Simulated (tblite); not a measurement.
**Geometry relaxation, with input and output: BSi2H6**

The run: geometry relaxation of BSi2H6, multiplicity 2, SMILES [SiH2]B[SiH3]. Method and program: GFN2-xTB geometry optimisation, gas phase (tblite 0.8.0).

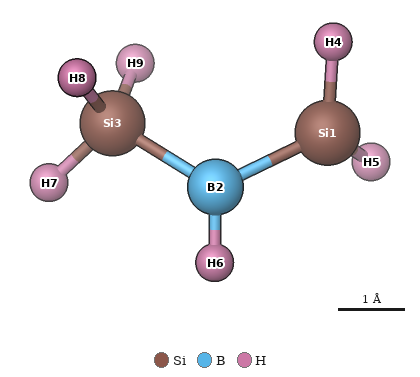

**Figure 1.** The input geometry (ball-and-stick view, seen on its broad side; atoms are numbered from 1 in the order of the input).

The input:
```
{"job": {"kind": "relax", "xc": "GFN2-xTB", "basis": "xTB"}, "charge": 0, "multiplicity": 2}
Si    -1.994905     0.928617    -0.263394
B     -0.258110     0.757723    -1.128023
Si     0.734098    -0.866351    -0.780706
H     -2.054446     0.515894     1.097290
H     -3.125556     0.596272    -1.058795
H     -0.208204     1.203681    -2.204672
H      1.405063    -1.267194    -1.960347
H      1.704775    -0.639131     0.231476
H     -0.178079    -1.899042    -0.370210
```

The first line tells a small driver script what to run in tblite; the rest is the geometry in Å.

Launch command:
```bash
OMP_NUM_THREADS=1 python <driver script> task.json out
```

Log:
```
step      E/eV     max force
  0    -208.23029    2.595
  1    -208.42222    1.046
  2    -208.50726    0.931
  3    -208.54799    0.848
  4    -208.64803    0.729
  5    -208.69298    0.684
  6    -208.74396    0.544
  7    -208.77379    0.532
  8    -208.79492    0.586
  9    -208.81516    0.470
 10    -208.83561    0.401
 11    -208.84876    0.407
 12    -208.86071    0.399
 13    -208.87459    0.450
 14    -208.88619    0.376
 15    -208.89549    0.285
 16    -208.90273    0.222
 17    -208.90826    0.251
 18    -208.91402    0.272
 19    -208.92057    0.325
 20    -208.92720    0.392
 21    -208.93483    0.382
 22    -208.94369    0.276
 23    -208.95141    0.252
 24    -208.95744    0.192
 25    -208.96377    0.271
 26    -208.97260    0.323
 27    -208.98646    0.518
 28    -208.99292    0.464
 29    -209.00791    0.295
 30    -209.01471    0.233
 31    -209.01855    0.133
 32    -209.02045    0.133
 33    -209.02260    0.116
 34    -209.02471    0.160
 35    -209.02724    0.173
 36    -209.02966    0.119
 37    -209.03154    0.106
 38    -209.03297    0.109
 39    -209.03432    0.115
 40    -209.03571    0.118
 41    -209.03705    0.122
 42    -209.03793    0.102
 43    -209.03859    0.081
 44    -209.03901    0.050
 45    -209.03926    0.049
 46    -209.03941    0.030
 47    -209.03948    0.022
 48    -209.03952    0.023
 49    -209.03959    0.027
 50    -209.03967    0.034
 51    -209.03975    0.030
 52    -209.03980    0.017
 53    -209.03983    0.015
 54    -209.03987    0.019
 55    -209.03993    0.030
 56    -209.04004    0.045
 57    -209.04021    0.052
 58    -209.04037    0.041
 59    -209.04047    0.027
 60    -209.04052    0.023
 61    -209.04057    0.028
 62    -209.04063    0.030
 63    -209.04068    0.020
 64    -209.04070    0.008
```

Trajectory as extended XYZ (Å, eV, eV/Å), 11 of the 33 frames kept, from step=0 to step=64:
```
9
Properties=species:S:1:pos:R:3:forces:R:3 step=0 energy=-208.23029
Si   -1.9949    0.9286   -0.2634    2.4250  -0.1770  -0.9080
B    -0.2581    0.7577   -1.1280   -1.7550   0.2600   0.0840
Si    0.7341   -0.8664   -0.7807   -0.5310   1.1610   0.1280
H    -2.0544    0.5159    1.0973   -0.5790  -0.1600   0.9730
H    -3.1256    0.5963   -1.0588   -1.0910   0.1440  -0.1870
H    -0.2082    1.2037   -2.2047    0.2670   0.3320  -0.3070
H     1.4051   -1.2672   -1.9603    0.6540  -0.6260  -0.8960
H     1.7048   -0.6391    0.2315    0.8740  -0.1970   0.8650
H    -0.1781   -1.8990   -0.3702   -0.2620  -0.7370   0.2480
9
Properties=species:S:1:pos:R:3:forces:R:3 step=6 energy=-208.74396
Si   -1.9421    0.7835   -0.2813    0.1590   0.0320  -0.3630
B    -0.3314    0.7701   -1.2687   -0.0950  -0.3570   0.2080
Si    0.7708   -0.7911   -0.7786    0.1250  -0.2910  -0.0620
H    -2.2013    0.5411    1.1612   -0.0570   0.0290  -0.2560
H    -3.2552    0.7122   -0.9563   -0.1730   0.1920   0.2930
H    -0.1441    1.3210   -2.3024   -0.1000   0.0030   0.2660
H     1.4613   -1.3484   -1.9771    0.0270   0.0320   0.3030
H     1.7942   -0.7083    0.3164   -0.2580  -0.0300  -0.3170
H    -0.1276   -1.9496   -0.3504    0.3720   0.3900  -0.0730
9
Properties=species:S:1:pos:R:3:forces:R:3 step=12 energy=-208.86071
Si   -1.9619    0.7446   -0.3463   -0.2810   0.0820  -0.0250
B    -0.3444    0.6901   -1.2936   -0.1950   0.0490   0.1890
Si    0.8084   -0.7938   -0.8090    0.1900  -0.3510   0.0050
H    -2.2539    0.5568    1.0869    0.1040  -0.0800   0.0700
H    -3.3538    0.8286   -0.8361   -0.0540   0.1700  -0.0650
H    -0.1515    1.3453   -2.2425    0.0440   0.1080  -0.1890
H     1.5321   -1.3951   -1.9416    0.1310   0.0010  -0.0160
H     1.7906   -0.7292    0.2865    0.1070   0.1450   0.0000
H    -0.0409   -1.9166   -0.3416   -0.0440  -0.1230   0.0300
9
Properties=species:S:1:pos:R:3:forces:R:3 step=20 energy=-208.92720
Si   -2.0406    0.7588   -0.3763   -0.1330  -0.0220   0.0040
B    -0.3880    0.6286   -1.2793   -0.2280   0.0310   0.0190
Si    0.8175   -0.8496   -0.8151    0.0700   0.0130  -0.0390
H    -2.2309    0.5006    1.0729   -0.0920  -0.0350  -0.1430
H    -3.4479    1.0186   -0.8289    0.3620   0.0670   0.1350
H    -0.1589    1.3283   -2.2013    0.0270  -0.0370  -0.0570
H     1.6285   -1.4099   -1.9177   -0.0610   0.0180  -0.0010
H     1.8335   -0.6491    0.2380   -0.0190   0.0450   0.0550
H     0.0113   -1.9957   -0.3297    0.0740  -0.0800   0.0270
9
Properties=species:S:1:pos:R:3:forces:R:3 step=26 energy=-208.97260
Si   -2.1016    0.7361   -0.3955    0.0730   0.0880   0.1550
B    -0.4787    0.5333   -1.3134    0.3150  -0.0710  -0.0020
Si    0.8092   -0.8779   -0.8079    0.1470   0.1820  -0.1460
H    -2.3098    0.3910    1.0246   -0.1030  -0.1050  -0.0310
H    -3.4040    1.3150   -0.7601   -0.0650   0.0640  -0.0370
H    -0.1707    1.2708   -2.1866   -0.1190  -0.0870  -0.0410
H     1.6727   -1.4010   -1.8842   -0.0310   0.0310  -0.1290
H     1.8390   -0.5325    0.2002   -0.1280   0.0260   0.0700
H     0.1685   -2.1042   -0.3145   -0.0890  -0.1280   0.1610
9
Properties=species:S:1:pos:R:3:forces:R:3 step=32 energy=-209.02045
Si   -2.0889    0.7609   -0.3642    0.0310   0.0130  -0.0100
B    -0.4956    0.4533   -1.3148   -0.0200   0.0650   0.0020
Si    0.8313   -0.9074   -0.8173   -0.0780  -0.0210   0.0330
H    -2.4593    0.2322    0.9559   -0.0570  -0.0690   0.0540
H    -3.2702    1.5811   -0.6969    0.0140   0.0290  -0.0110
H    -0.2395    1.1633   -2.2270   -0.0350  -0.0650  -0.0290
H     1.6669   -1.3630   -1.9439    0.0990  -0.0010   0.0410
H     1.7630   -0.4080    0.2227    0.0530  -0.0810  -0.0600
H     0.3171   -2.1819   -0.2519   -0.0060   0.1310  -0.0200
9
Properties=species:S:1:pos:R:3:forces:R:3 step=38 energy=-209.03297
Si   -2.0909    0.7668   -0.3446    0.0370  -0.0430   0.0140
B    -0.5034    0.4591   -1.3134   -0.0500  -0.0210   0.0270
Si    0.8326   -0.8946   -0.8304    0.0770  -0.0390   0.0670
H    -2.5175    0.1814    0.9448    0.0210   0.0200  -0.0930
H    -3.2390    1.6361   -0.6761    0.0250   0.0060   0.0210
H    -0.2710    1.1263   -2.2610   -0.0600   0.0240  -0.0200
H     1.7105   -1.3597   -1.9252   -0.0320   0.0160   0.0220
H     1.7831   -0.4356    0.2065    0.0530   0.0390   0.0030
H     0.3203   -2.1493   -0.2380   -0.0710  -0.0020  -0.0400
9
Properties=species:S:1:pos:R:3:forces:R:3 step=44 energy=-209.03901
Si   -2.0896    0.7624   -0.3383   -0.0060  -0.0090  -0.0320
B    -0.5178    0.4311   -1.3167    0.0320   0.0000  -0.0030
Si    0.8465   -0.8920   -0.8178    0.0330   0.0250  -0.0290
H    -2.5789    0.1267    0.8948    0.0000  -0.0230   0.0340
H    -3.1710    1.7231   -0.6305   -0.0150   0.0180   0.0090
H    -0.3241    1.0864   -2.2824    0.0030  -0.0030  -0.0110
H     1.7239   -1.3482   -1.9159   -0.0180   0.0000   0.0150
H     1.8033   -0.4109    0.2045    0.0070   0.0140   0.0090
H     0.3323   -2.1481   -0.2350   -0.0370  -0.0230   0.0090
9
Properties=species:S:1:pos:R:3:forces:R:3 step=52 energy=-209.03980
Si   -2.0897    0.7562   -0.3430    0.0050   0.0090   0.0050
B    -0.5103    0.4402   -1.3162    0.0040   0.0000  -0.0170
Si    0.8506   -0.8851   -0.8157   -0.0110  -0.0020  -0.0110
H    -2.5644    0.1248    0.9010    0.0060  -0.0080  -0.0090
H    -3.1794    1.7105   -0.6313   -0.0030  -0.0040   0.0080
H    -0.3203    1.0880   -2.2876   -0.0010   0.0070  -0.0030
H     1.7204   -1.3542   -1.9130   -0.0010   0.0020   0.0070
H     1.8100   -0.4151    0.2089    0.0040   0.0030   0.0060
H     0.3076   -2.1349   -0.2404   -0.0030  -0.0070   0.0130
9
Properties=species:S:1:pos:R:3:forces:R:3 step=58 energy=-209.04037
Si   -2.0825    0.7598   -0.3466   -0.0010  -0.0170  -0.0150
B    -0.5092    0.4448   -1.3313    0.0010   0.0210   0.0220
Si    0.8463   -0.8803   -0.8152   -0.0030  -0.0060   0.0310
H    -2.5455    0.0995    0.8867    0.0040   0.0030  -0.0010
H    -3.1820    1.7101   -0.6111    0.0090  -0.0010   0.0070
H    -0.3162    1.0939   -2.3005    0.0000   0.0050  -0.0100
H     1.7165   -1.3627   -1.9048    0.0120  -0.0060  -0.0020
H     1.8059   -0.4134    0.2148   -0.0260   0.0000  -0.0320
H     0.2914   -2.1213   -0.2293    0.0040   0.0020   0.0000
9
Properties=species:S:1:pos:R:3:forces:R:3 step=64 energy=-209.04070
Si   -2.0819    0.7570   -0.3522    0.0020   0.0030   0.0040
B    -0.5076    0.4497   -1.3363   -0.0020  -0.0050  -0.0020
Si    0.8414   -0.8802   -0.8141    0.0030  -0.0010  -0.0060
H    -2.5370    0.0848    0.8772   -0.0050  -0.0010   0.0020
H    -3.1781    1.7159   -0.5964    0.0020  -0.0030   0.0000
H    -0.3141    1.0961   -2.3075    0.0040   0.0030   0.0030
H     1.7158   -1.3680   -1.8988    0.0010  -0.0050   0.0030
H     1.7979   -0.4065    0.2124    0.0000   0.0080  -0.0020
H     0.2883   -2.1184   -0.2217   -0.0050   0.0020  -0.0010
```

Results in brief:

| quantity | value |
| --- | --- |
| outcome | converged |
| total energy | −209.0407 eV |
| hardware | 1 CPU thread, shared host |
| peak memory | 0.18 GiB |

The GFN2-xTB geometry optimisation behind this (9 atoms in its input) took 0.5 s of wall time on one thread of Arm Neoverse V2. The machine was shared, so the time is rough.
